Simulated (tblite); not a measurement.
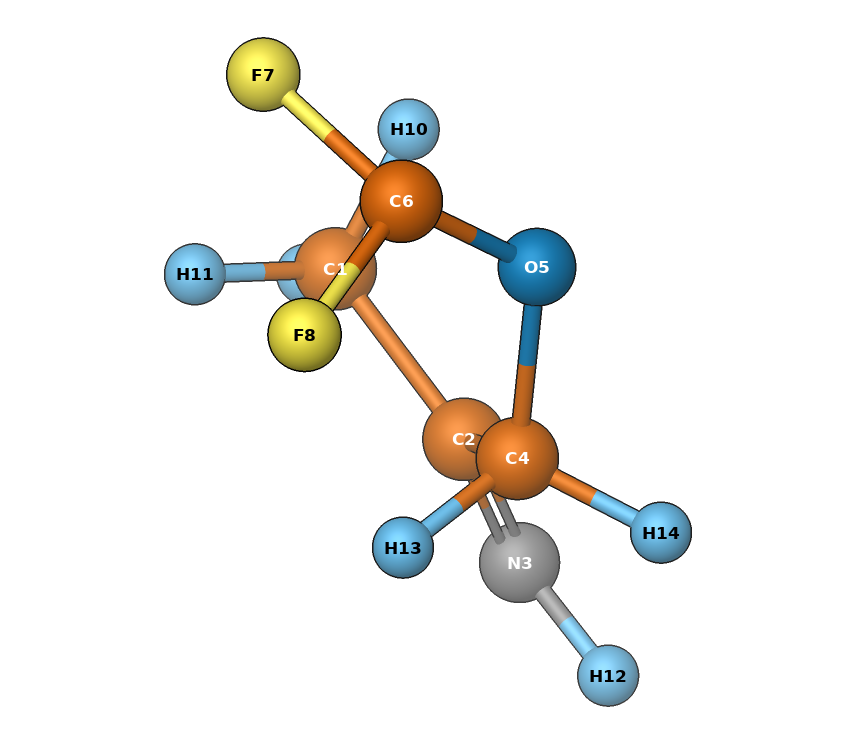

C2 lies behind C4. The molecule seen a little off the C4–C2 bond, C4 in front. Atoms fade into the background with distance from the viewer. Charge 0, doublet. Computed geometry: GFN2-xTB optimisation. A GFN2-xTB frequency run at this geometry shows a minimum.

### What is the torsion angle O5–C4–C2–N3? The sign is positive where the front bond must turn clockwise to cover the back bond.

149°, anticlinal.

Cost: the GFN2-xTB harmonic vibrations run behind this (14 atoms in its input) took 0.27 s on one thread of Arm Neoverse V2, with a peak memory of 0.18 GiB. The host was shared with other jobs, which can slow a run.
